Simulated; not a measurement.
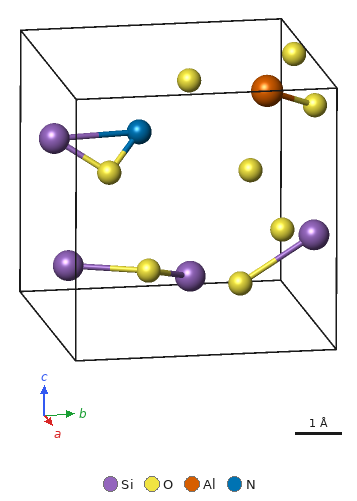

Starting frame of a dynamics run of an amorphous cell of composition AlSi₄NO₈ (14 atoms in the cell). The picture is a ball-and-stick view of the simulation cell, seen slightly off an axis. Bonds to atoms that aren't drawn are left out.

All numbers below come from DFT PBE, scalar-relativistic, plane waves, PAW.

The input:
```yaml
crystal:
  lattice:
    - [5.757211, -0.10848, 0.03555]
    - [-0.10848, 5.904711, -0.076798]
    - [0.03555, -0.076798, 5.974794]
  atoms:
    - { symbol: Si, position: [0.5379416786, 0.0097951379, 0.724757278] }
    - { symbol: Si, position: [0.2057111313, 0.604044729, 0.0839083955] }
    - { symbol: Si, position: [0.3029858192, 0.1152953039, 0.1717742816] }
    - { symbol: Si, position: [0.7995225574, 0.9511695112, 0.3842858267] }
    - { symbol: O, position: [0.3703354031, 0.9649284889, 0.961911669] }
    - { symbol: O, position: [0.1085049207, 0.6186592198, 0.8069254932] }
    - { symbol: O, position: [0.7590603209, 0.9621774286, 0.8691976888] }
    - { symbol: O, position: [0.8337952152, 0.6618696604, 0.2201356496] }
    - { symbol: O, position: [0.0404279058, 0.9922436847, 0.2014419042] }
    - { symbol: O, position: [0.3901765505, 0.4047492471, 0.1628304379] }
    - { symbol: O, position: [0.4849017865, 0.7743330865, 0.5560682087] }
    - { symbol: O, position: [0.6176463451, 0.2041050081, 0.6065378277] }
    - { symbol: Al, position: [0.8810301434, 0.7527374669, 0.9656191406] }
    - { symbol: "N", position: [0.5187506716, 0.3395144238, 0.7307373457] }
  symmetry: { detect: false }
basis:
  ecutwfc: 420
  xc_grid: 1
kpoints:
  mp_grid: { grid: [1, 1, 1], shift: [0.25, 0.25, 0.25] }
hamiltonian:
  xc: pbe
scf:
  occupations: { method: fermi_dirac, width: 0.3447 }
  lower_state_search: "off"
  convergence: { dr2_threshold: 1.0e-05 }
output:
  forces: true
  stress: true
md:
  timestep: 2.0
  n_steps: 250
  ensemble: nvt_langevin
  friction: 0.03
  temperature: 4000.0
  initial_velocities: maxwell_boltzmann
  seed: 70094
```

Run as
```bash
dft run input.yaml --threads 2 --pin off --max-ram 5120MiB --backend cpu --events-out ev --progress --plain --runs-dir out
```

**Predict how the run goes.**

The mean temperature in the second half is 3899 K (standard deviation 821 K). The potential energy still changes at the end, so equilibrium isn't shown. The potential energy in the second half lies on average 308 meV per atom below the first frame. The first frame is far from relaxed (forces up to 17.6 eV/Å), so much of the motion is the structure settling. The mean pressure there is 2.3 GPa. In the second half of the run the atoms are, in the root-mean-square, this far from where they began (common drift taken out): O 2.12 Å, N 2.09 Å, Al 1.77 Å, Si 1.34 Å. Against the typical shortest distance between atoms in the first frame, about 1.6 Å these are large excursions, but over 500 fs one can't yet tell strong vibration from the start of diffusion. 12 of the 14 free atoms end more than three quarters of that spacing from the start. Bond changes: one N–Si bond breaks at about 36 fs; 7 O–Si bonds break between 58 fs and 454 fs; 3 Si–Si bonds form between 92 fs and 486 fs; 7 O–Si bonds form between 92 fs and 490 fs; 4 Si–Si bonds break between 260 fs and 500 fs.

Along the run (each row but the first and the last is the mean over the interval that it begins):

```csv
time (fs),potential energy (meV/atom),T (K),p (GPa)
0.0,0.0,3714,19.4
62.0,-137.5,3825,8.9
124.0,-99.2,4252,8.1
186.0,-181.0,5062,6.4
248.0,-226.9,4007,6.4
310.0,-212.7,3501,0.6
372.0,-379.2,4125,0.5
434.0,-404.6,3927,2.2
496.0,-526.8,5789,2.2
```

The paths of the atoms:

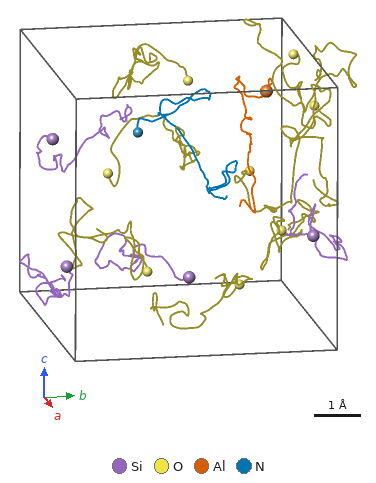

Limits of the set-up: the periodic images lie only 5.8 Å apart, so the values are limited by the cell's size.

Cost: 2.7 min on 2 threads of Arm Neoverse V2, with other jobs on the host, peak memory 0.37 GiB.
